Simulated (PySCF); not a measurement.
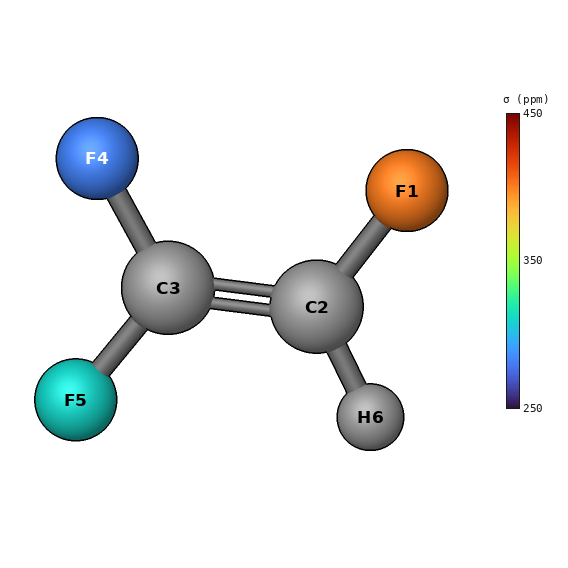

Atoms are coloured by their isotropic NMR shieldings (F only, the others grey). The computed structure is the end point of a PBE0-D3(BJ)/def2-SVP optimisation. No frequency run is at hand to confirm it as a minimum. Level of theory: GIAO ωB97X-D/pcSseg-1 NMR shielding, non-relativistic, IEF-PCM chloroform (PySCF 2.14.0).

List the isotropic NMR shieldings of the F atoms.

| atom | σ (ppm) |
| --- | --- |
| F1 | 400.2 |
| F4 | 283.1 |
| F5 | 310.4 |

The wB97X-D/pcSseg-1 NMR shielding run behind this (6 atoms in its input) took 3.9 s of wall time on one thread (processor not recorded).
